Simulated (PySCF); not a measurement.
# SnH3 (SMILES [SnH3]) at ROCCSD(T)/SBKJC (core potential)

What is the energy change on altering one bond length of SnH3 at ROCCSD(T)/SBKJC (core potential)? Input form: a Python script.

Program for the calculation: PySCF 2.14.0.

6 further runs of the same task are left out: 6 set aside as unsound or not needed.

## Step 1: The structure to begin with

SnH3 has 4 atoms, charge 0, and is taken as a doublet. SMILES: `[SnH3]`. Geometry: relaxed at PBE0-D4/def2-TZVP.

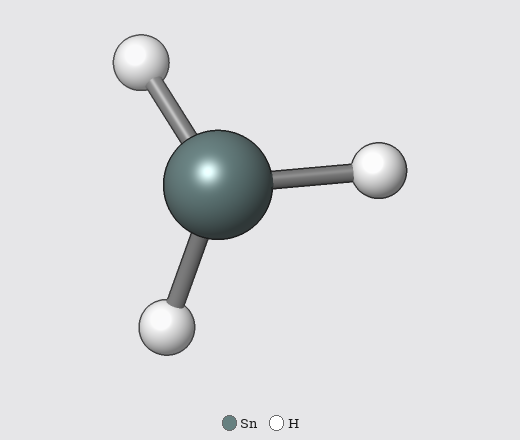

Viewed from a chosen angle; tin teal, hydrogen white.

## Step 2: The energy at ROCCSD(T)/SBKJC (core potential)

calc.py reads:

```python
# [SnH3]
from pyscf import gto, cc

mol = gto.M(
    atom='''
Sn     0.529501    -0.399866    -0.513439
H      1.994039     0.020787     2.346473
H     -2.125942    -2.215137    -0.120942
H     -0.292719     2.480266    -1.750453
''',
    basis='sbkjc',
    unit='bohr',
    ecp={'Sn': 'sbkjc'},
    charge=0,
    spin=1,
    verbose=3,
    max_memory=1860,
)

hf = mol.ROHF()
hf.conv_tol = 1e-10
hf.kernel()
if not hf.converged:
    hf = hf.newton().run(hf.mo_coeff, hf.mo_occ)

mycc = cc.CCSD(hf)
mycc.kernel()
e_t = mycc.ccsd_t()
energy = mycc.e_tot + e_t
print(f'total energy: {energy:.8f} hartree')
```

On the command line:

```console
$ OMP_NUM_THREADS=1 python calc.py
```

Standard output:

```text
converged SCF energy = -4.94604855958514

WARN: RCCSD method does not support ROHF method. ROHF object is converted to UHF object and UCCSD method is called.

E(UCCSD) = -5.007600171485198  E_corr = -0.0615516119000542
UCCSD(T) correction = -0.000725344150462605
total energy: -5.00832552 hartree
```

Wall time 0.74 s (1 thread of Arm Neoverse V2, shared host); peak memory 0.12 GiB.

## Step 3: The distorted shape, same level

input.py reads:

```python
from pyscf import gto, scf, cc

molecule = gto.M(
    atom='''
Sn       0.982822       0.268715      -0.375553
H        1.757822       0.491315       1.137847
H       -1.125000      -1.172200      -0.064000
H        0.547722       1.792815      -1.030153
''',
    spin=1,
    verbose=4,
    max_memory=1860,
    ecp={'Sn': 'sbkjc'},
    basis='sbkjc',
)

mf = scf.ROHF(molecule)
mf.conv_tol = 1e-10
mf.kernel()
if not mf.converged:
    mf = mf.newton().run(mf.mo_coeff, mf.mo_occ)

mycc = cc.CCSD(mf)
mycc.kernel()
e_t = mycc.ccsd_t()
e_tot = mycc.e_tot + e_t
print('E(%s) = %.9f' % ('CCSD(T)', e_tot))
```

On the command line:

```console
$ OMP_NUM_THREADS=1 python input.py
```

Standard output:

```text
PySCF version 2.14.0

[INPUT] num. atoms = 4
[INPUT] num. electrons = 7
[INPUT] charge = 0
[INPUT] spin (= nelec alpha-beta = 2S) = 1
[INPUT] symmetry False subgroup None
[INPUT] Mole.unit = angstrom
[INPUT] Symbol           X                Y                Z      unit          X                Y                Z       unit  Magmom
[INPUT]  1 Sn     0.982822000000   0.268715000000  -0.375553000000 AA    1.857264409197   0.507797755563  -0.709692315259 Bohr   0.0
[INPUT]  2 H      1.757822000000   0.491315000000   1.137847000000 AA    3.321802155735   0.928450790891   2.150219201658 Bohr   0.0
[INPUT]  3 H     -1.125000000000  -1.172200000000  -0.064000000000 AA   -2.125941890136  -2.215136963215  -0.120942471972 Bohr   0.0
[INPUT]  4 H      0.547722000000   1.792815000000  -1.030153000000 AA    1.035044572399   3.387929342012  -1.946707036399 Bohr   0.0

nuclear repulsion = 3.77948220783622
number of shells = 10
number of NR pGTOs = 29
number of NR cGTOs = 14
basis = sbkjc
ecp = {'Sn': 'sbkjc'}

******** <class 'pyscf.scf.rohf.ROHF'> ********
method = ROHF
initial guess = minao
damping factor = 0
level_shift factor = 0
DIIS = <class 'pyscf.scf.diis.CDIIS'>
diis_start_cycle = 1
diis_space = 8
diis_damp = 0
SCF conv_tol = 1e-10
SCF conv_tol_grad = None
SCF max_cycles = 50
direct_scf = True
direct_scf_tol = 1e-13
num. doubly occ = 3  num. singly occ = 1
Set gradient conv threshold to 1e-05
init E= -4.2003172657889
  HOMO = -0.105625919731311  LUMO = 0.0237942905079536  gap/eV = 3.52170
cycle= 1 E= -4.84590130547875  delta_E= -0.646  |g|= 0.135  |ddm|= 1.26
  HOMO = -0.183305485397262  LUMO = 0.0478469130125734  gap/eV = 6.28998
cycle= 2 E= -4.86603350855906  delta_E= -0.0201  |g|= 0.0412  |ddm|= 0.363
  HOMO = -0.162232399025272  LUMO = 0.0498399871024422  gap/eV = 5.77078
cycle= 3 E= -4.86875820536864  delta_E= -0.00272  |g|= 0.0134  |ddm|= 0.0928
  HOMO = -0.16390104958188  LUMO = 0.0545388477187276  gap/eV = 5.94405
cycle= 4 E= -4.86950103093172  delta_E= -0.000743  |g|= 0.00527  |ddm|= 0.0617
  HOMO = -0.164955431575002  LUMO = 0.0542473499742013  gap/eV = 5.96481
cycle= 5 E= -4.86971006935093  delta_E= -0.000209  |g|= 0.00123  |ddm|= 0.0404
  HOMO = -0.165278208512654  LUMO = 0.0544258161154982  gap/eV = 5.97845
cycle= 6 E= -4.86971670119136  delta_E= -6.63e-06  |g|= 0.000175  |ddm|= 0.00714
  HOMO = -0.165216386069913  LUMO = 0.0543968509707415  gap/eV = 5.97598
cycle= 7 E= -4.86971681442711  delta_E= -1.13e-07  |g|= 3.47e-05  |ddm|= 0.00116
  HOMO = -0.165223572470468  LUMO = 0.0543883628742765  gap/eV = 5.97595
cycle= 8 E= -4.86971681765725  delta_E= -3.23e-09  |g|= 7.32e-06  |ddm|= 0.000143
  HOMO = -0.165221901525433  LUMO = 0.0543909314556739  gap/eV = 5.97597
cycle= 9 E= -4.86971681779971  delta_E= -1.42e-10  |g|= 1.78e-06  |ddm|= 3.06e-05
  HOMO = -0.165221938114639  LUMO = 0.0543900735045209  gap/eV = 5.97595
cycle= 10 E= -4.86971681780816  delta_E= -8.45e-12  |g|= 2.92e-07  |ddm|= 7.61e-06
  HOMO = -0.16522178634526  LUMO = 0.0543901111064644  gap/eV = 5.97594
Extra cycle  E= -4.86971681780834  delta_E= -1.83e-13  |g|= 1.04e-07  |ddm|= 9.16e-07
converged SCF energy = -4.86971681780834

WARN: RCCSD method does not support ROHF method. ROHF object is converted to UHF object and UCCSD method is called.

******** <class 'pyscf.cc.uccsd.UCCSD'> ********
CC2 = 0
CCSD nocc = (np.int64(4), np.int64(3)), nmo = (14, 14)
max_cycle = 50
direct = 0
conv_tol = 1e-07
conv_tol_normt = 1e-06
diis_space = 6
diis_start_cycle = 0
diis_start_energy_diff = 1e+09
Init t2, MP2 energy = -0.0511324617044932
Init E_corr(UCCSD) = -0.0515641091255577
cycle = 1  E_corr(UCCSD) = -0.0688607616372082  dE = -0.0172966525  norm(t1,t2) = 0.0872644
cycle = 2  E_corr(UCCSD) = -0.0762783439594575  dE = -0.00741758232  norm(t1,t2) = 0.0468968
cycle = 3  E_corr(UCCSD) = -0.0838831008654653  dE = -0.00760475691  norm(t1,t2) = 0.026293
cycle = 4  E_corr(UCCSD) = -0.083476247367313  dE = 0.000406853498  norm(t1,t2) = 0.00418909
cycle = 5  E_corr(UCCSD) = -0.0836159299179966  dE = -0.000139682551  norm(t1,t2) = 0.00173699
cycle = 6  E_corr(UCCSD) = -0.0836031218001843  dE = 1.28081178e-05  norm(t1,t2) = 0.000909858
cycle = 7  E_corr(UCCSD) = -0.0835836230946335  dE = 1.94987056e-05  norm(t1,t2) = 0.000532526
cycle = 8  E_corr(UCCSD) = -0.0836053430348287  dE = -2.17199402e-05  norm(t1,t2) = 0.000310541
cycle = 9  E_corr(UCCSD) = -0.0836060174212248  dE = -6.74386396e-07  norm(t1,t2) = 0.000174681
cycle = 10  E_corr(UCCSD) = -0.0836016033413385  dE = 4.41407989e-06  norm(t1,t2) = 0.000111575
cycle = 11  E_corr(UCCSD) = -0.0835988691158809  dE = 2.73422546e-06  norm(t1,t2) = 5.49875e-05
cycle = 12  E_corr(UCCSD) = -0.083600295956863  dE = -1.42684098e-06  norm(t1,t2) = 2.95476e-05
cycle = 13  E_corr(UCCSD) = -0.0836009722705738  dE = -6.76313711e-07  norm(t1,t2) = 9.50565e-06
cycle = 14  E_corr(UCCSD) = -0.083600985045598  dE = -1.27750242e-08  norm(t1,t2) = 3.83897e-06
cycle = 15  E_corr(UCCSD) = -0.0836008415500288  dE = 1.43495569e-07  norm(t1,t2) = 2.1067e-06
cycle = 16  E_corr(UCCSD) = -0.0836007606752137  dE = 8.08748151e-08  norm(t1,t2) = 1.30181e-06
cycle = 17  E_corr(UCCSD) = -0.0836007581535659  dE = 2.52164777e-09  norm(t1,t2) = 7.91535e-07
UCCSD converged
E(UCCSD) = -4.95331757596191  E_corr = -0.08360075815356589
UCCSD(T) correction = -0.00162705906668806
E(CCSD(T)) = -4.954944635
```

Run time: 0.8 s. Hardware: 1 thread of Arm Neoverse V2, shared host; peak memory 0.12 GiB.

## Step 4: Summary of results

Level: ROCCSD(T)/SBKJC (core potential).

```
                                                          quantity        value
                                         first shape: total energy  -5.00833 Eh
                 first shape: dipole moment (Hartree–Fock density)       0.37 D
                                   first shape: correlation energy    -62.3 mEh
                                       first shape: (T) correction    -0.73 mEh
                    first shape: ⟨S²⟩ of the reference determinant        0.750
                                        first shape: T1 diagnostic        0.012
                                     distorted shape: total energy  -4.95494 Eh
             distorted shape: dipole moment (Hartree–Fock density)       1.98 D
                               distorted shape: correlation energy    -85.2 mEh
                                   distorted shape: (T) correction    -1.63 mEh
                distorted shape: ⟨S²⟩ of the reference determinant        0.750
                                    distorted shape: T1 diagnostic        0.022
energy change with the Sn1–H3 bond stretched from 1.715 to 2.572 Å     1.453 eV
```

With the Sn1–H3 bond stretched from 1.715 to 2.572 Å the energy rises by 1.45 eV (33 kcal/mol). The first shape isn't relaxed at this level, so the change isn't measured from a minimum. The triples (first shape) make up 1.2 % of the correlation energy. The triples (distorted shape) make up 1.9 % of the correlation energy.
